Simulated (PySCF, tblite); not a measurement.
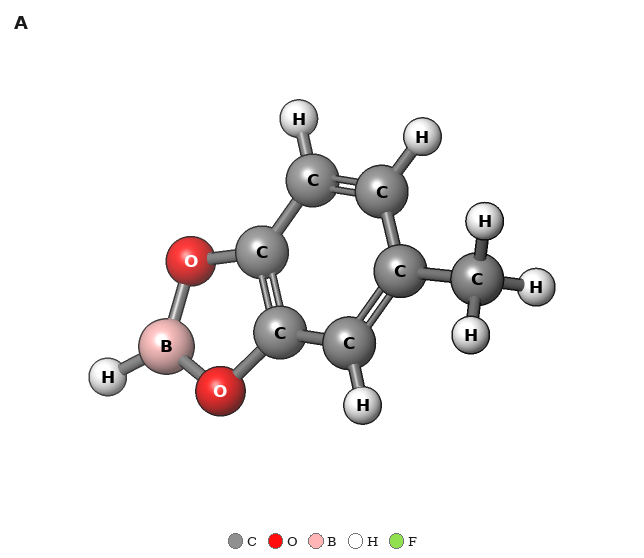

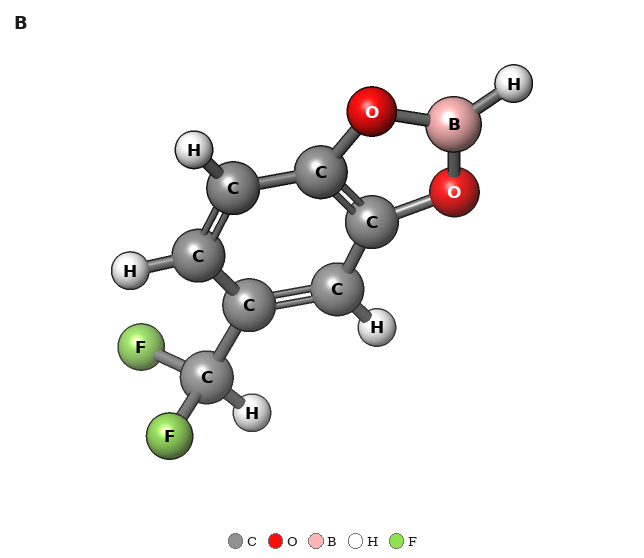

Two related species, optimised with GFN2-xTB; properties computed with PySCF 2.14.0. Both: charge 0, singlet.

Question. Identify both.

Answer. A is C7H7BO2 (Cc1ccc2c(c1)OBO2), B is C7H5BF2O2 (FC(F)c1ccc2c(c1)OBO2).

Compare them. With PBE0/pcSseg-1: dipole moment (D), HOMO–LUMO gap (eV), HOMO energy (Kohn–Sham orbital) (eV), shielding of B (ppm), Hirshfeld charge of B (e), IAO charge of B (e). With GFN2-xTB: mean B–H length (Å), mean B–O length (Å).

```
                            quantity      A      B
                   dipole moment (D)   1.72   1.33
                  HOMO–LUMO gap (eV)   6.28   6.39
HOMO energy (Kohn–Sham orbital) (eV)  −6.75  −7.34
                shielding of B (ppm)   73.8   73.3
           Hirshfeld charge of B (e)   0.22   0.23
                 IAO charge of B (e)   0.38   0.39
                 mean B–H length (Å)  1.159  1.157
                 mean B–O length (Å)  1.372  1.373
```

Each is one conformer, and GFN2-xTB frequency runs at these geometries show minima.

The geometry is semi-empirical. Around B such bond lengths and angles can be off by a tenth of an ångström or more and by several degrees, and values that hang on the shape move with them.

Wall-clock times with 17 atoms in the input: PBE0/pcSseg-1 NMR shielding in PySCF (2 runs), 72 to 79 s each. They ran on one thread of Arm Neoverse N1. The hosts were shared with other jobs.
